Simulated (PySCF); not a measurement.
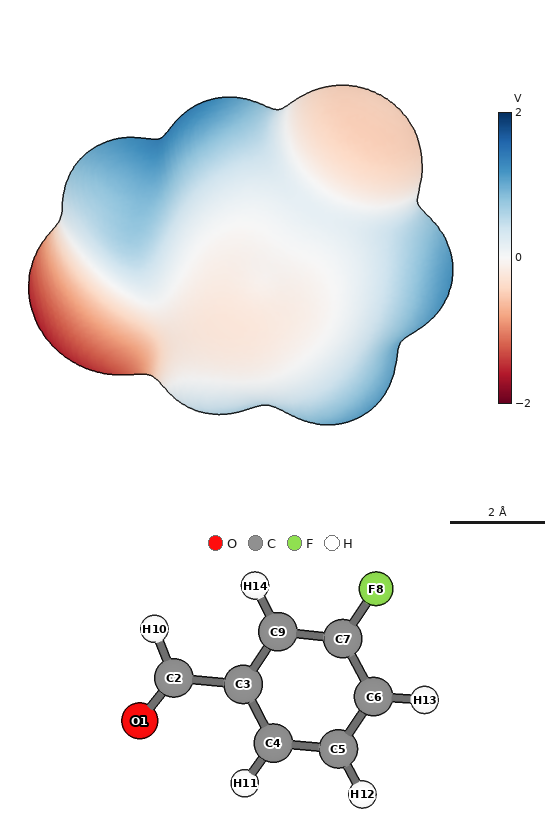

*C₇H₅FO (SMILES O=Cc1cccc(F)c1). The electrostatic potential painted on the density surface at 0.001 e/bohr³, seen at a tilt; the colour scale runs from red (negative) to blue (positive). The bare structure is drawn below in the same view.*

Geometry: PBE0-D3(BJ)/def2-SVP.

All numbers below come from PySCF 2.14.0, wB97X-D/pcSseg-1, SCF density, in a chloroform solvent model, non-relativistic.

```yaml
atoms:
  - { symbol: O, position_ang: [3.1444, -0.0949, -0.6215] }
  - { symbol: C, position_ang: [2.2767, -0.6242, 0.0245] }
  - { symbol: C, position_ang: [0.8500, -0.2243, -0.0026] }
  - { symbol: C, position_ang: [0.4310, 0.8170, -0.8392] }
  - { symbol: C, position_ang: [-0.9080, 1.1898, -0.8546] }
  - { symbol: C, position_ang: [-1.8332, 0.5333, -0.0404] }
  - { symbol: C, position_ang: [-1.3989, -0.4984, 0.7846] }
  - { symbol: F, position_ang: [-2.2795, -1.1237, 1.5620] }
  - { symbol: C, position_ang: [-0.0676, -0.8902, 0.8148] }
  - { symbol: H, position_ang: [2.5056, -1.4792, 0.7114] }
  - { symbol: H, position_ang: [1.1763, 1.3138, -1.4634] }
  - { symbol: H, position_ang: [-1.2455, 2.0004, -1.5042] }
  - { symbol: H, position_ang: [-2.8893, 0.8092, -0.0339] }
  - { symbol: H, position_ang: [0.2434, -1.7050, 1.4733] }
```

Describe the electrostatic potential map.

Answer. The most negative region (about −1.6 V) lies over O1, the most positive (about +1.3 V) over H10 and H14. O1 is a likely acceptor of a hydrogen bond.

How polar is the molecule by this calculation?

Answer. Its dipole moment is 2.43 D.

The wB97X-D/pcSseg-1 NMR shielding run behind this (14 atoms in its input) took 34 s of wall time on one thread of Arm Neoverse V2, with a peak memory of 1.1 GiB. The host was shared with other jobs.
